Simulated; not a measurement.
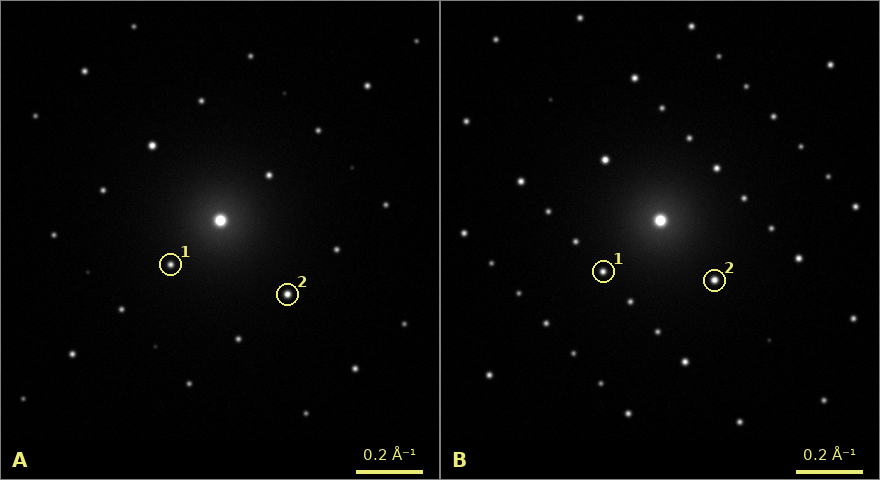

Kinematic electron diffraction patterns (300 kV, B = 0.5 Å², same scale) along [010] of the run's own cell, for the start and the end of one relaxation of EuBi with the program, DFT PBE, scalar-relativistic, plane waves, PAW. k mesh 8×8×4. The start is a generated model structure, and the relaxation ends in the nearest stationary point of its symmetry, not necessarily the ground state. Spot 1 is -1 0 0 and spot 2 is 0 0 2 in both.

Start structure:

```yaml
crystal:
  lattice:
    - [4.90266, 0.00000, 0.00000]
    - [-2.45133, 4.24582, 0.00000]
    - [0.00000, 0.00000, 8.02942]
  atoms:
    - { symbol: Eu, position: [0.66667, 0.33333, 0.00000] }
    - { symbol: Eu, position: [0.33333, 0.66667, 0.50000] }
    - { symbol: Bi, position: [0.66667, 0.33333, 0.62520] }
    - { symbol: Bi, position: [0.33333, 0.66667, 0.12520] }
```

Question: Which pattern belongs to the start structure, and which to the relaxed one?

Answer: B is the start: its cell gives d(1) = 4.246 Å, d(2) = 4.015 Å and an angle of 90.0°. A is the relaxed structure, with d(1) = 4.910 Å (+15.6 %), d(2) = 3.247 Å (-19.1 %) and 90.0°.

Question: Name reflections whose intensity changes strongly on relaxation.

Answer: 1 0 3, 1 0 -1 fade out of sight; 2 0 1 goes from 8.7 to 0.22 % of the strongest spot.

Question: Summarise the relaxation behind the change.

Answer: The volume changed by +8.1 % to 45.19 Å³ an atom; with the mean shift removed, the atoms moved by up to 0.41 Å relative to the cell; the space group went from P6_3mc (No. 186) to P6_3/mmc (No. 194); the free energy fell by 430 meV an atom. Relaxed cell: a = 5.669 Å, b = 5.669 Å, c = 6.493 Å, α = 90.00°, β = 90.00°, γ = 120.00°.

The PBE cell relaxation behind this (4 atoms in its input) took 8 min of wall time on 2 threads of Arm Neoverse V2, with a peak memory of 0.69 GiB. The command was `dft run input.yaml --threads 2 --pin off --max-ram 2662MiB --backend cpu --events-out ev --progress --plain --runs-dir out`. The host was shared with other jobs. The program was a development build.
